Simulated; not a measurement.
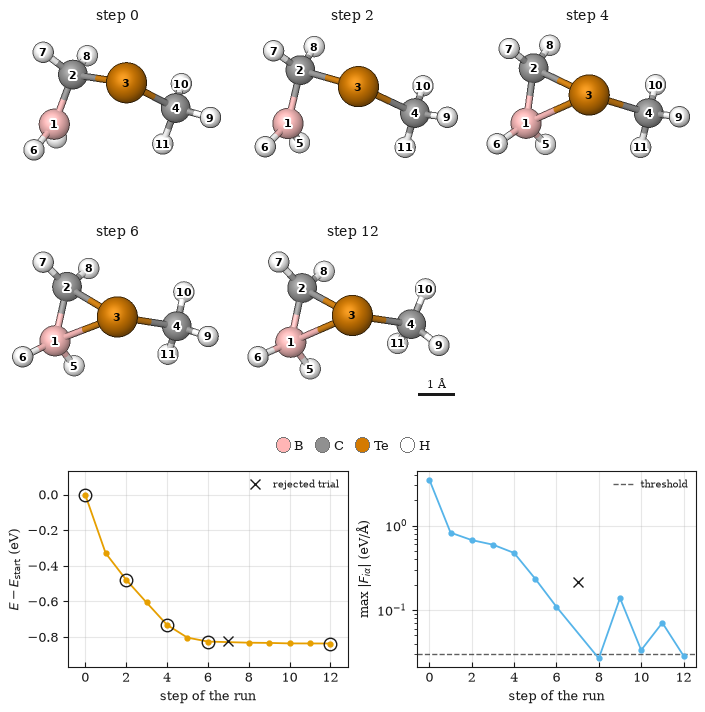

Frames of a relaxation of C2H7BTe (coarse preliminary run), marked on the history of the run. Style: ball-and-stick. Shown at a tilt.

The start comes from a force field.

Level of theory: RKS PBE-D4/def2-SVP.

Input file:
```yaml
crystal:
  periodic: [false, false, false]
  atoms:
    - {symbol: B, position_ang: [-0.457300, 1.623300, 0.051800]}
    - {symbol: C, position_ang: [0.573800, 0.857600, -0.792400]}
    - {symbol: Te, position_ang: [1.570900, -0.517500, 0.478100]}
    - {symbol: C, position_ang: [-0.037100, -1.793600, 0.572800]}
    - {symbol: H, position_ang: [-1.646900, 1.590300, -0.266800]}
    - {symbol: H, position_ang: [-0.172300, 2.351400, 0.954600]}
    - {symbol: H, position_ang: [1.337900, 1.574700, -1.218200]}
    - {symbol: H, position_ang: [0.120600, 0.322000, -1.621100]}
    - {symbol: H, position_ang: [0.135300, -2.684500, 1.224100]}
    - {symbol: H, position_ang: [-0.389100, -2.116400, -0.426800]}
    - {symbol: H, position_ang: [-0.970400, -1.264100, 1.064500]}
basis:
  gaussian: {orbitals: def2-SVP}
hamiltonian: {xc: pbe, dispersion: d4}
relax: {f_tol: 0.03, max_steps: 200}
```

Launched with:
```bash
dft run in.yaml --threads 4 --pin off --events-out ev --progress --plain --max-ram 10444MiB
```

Question: What happens along the run?

Answer: H5 moves most after the best rigid fit: 0.89 Å. By element the largest moves are H 0.89 Å, Te 0.55 Å, C 0.25 Å, B 0.21 Å. Near-neighbour distances that change, for instance: B1–Te3 2.980 → 2.429 Å, Te3–C4 2.055 → 2.173 Å, C2–Te3 2.121 → 2.231 Å, C4–H11 1.180 → 1.105 Å. Bond angles that change, for instance: B1–C2–Te3 108.0° → 77.5°, B1–C2–H7 110.1° → 121.5°, B1–C2–H8 112.6° → 122.5°. Among other motions, groups turn about C2–Te3 by about 20°. Over 11 accepted moves (12 points after the start) the energy falls by 0.836 eV. Largest force component: 3.5 eV/Å at the start, 0.029 eV/Å at the end. The line search rejected the trial step at point 7 of the run, counted from 0. The forces were under the threshold at step 8 (counted from 0), but the run went on from there. From step 0 to 2: H8 moves most (0.34 Å), energy −0.478 eV. From step 2 to 4: H5 moves most (0.39 Å), energy −0.253 eV. From step 4 to 6: H11 moves most (0.38 Å), energy −0.094 eV. From step 6 to 12: H11 moves most (0.36 Å), energy −0.011 eV.

```tsv
step	E − E(0), eV	largest force component, eV/Å	note
0	0.0000	3.4962	
1	-0.3286	0.8248	
2	-0.4776	0.6731	
3	-0.6054	0.5940	
4	-0.7310	0.4739	
5	-0.8028	0.2339	
6	-0.8248	0.1090	
7	-0.8220	0.2118	rejected
8	-0.8313	0.0267	
9	-0.8325	0.1383	
10	-0.8353	0.0335	
11	-0.8355	0.0705	
12	-0.8358	0.0286
```

Cost: the run behind this (11 atoms in its input) took 15 s of wall time on 4 threads of Arm Neoverse V2. The host was shared with other jobs. The program was a development build.
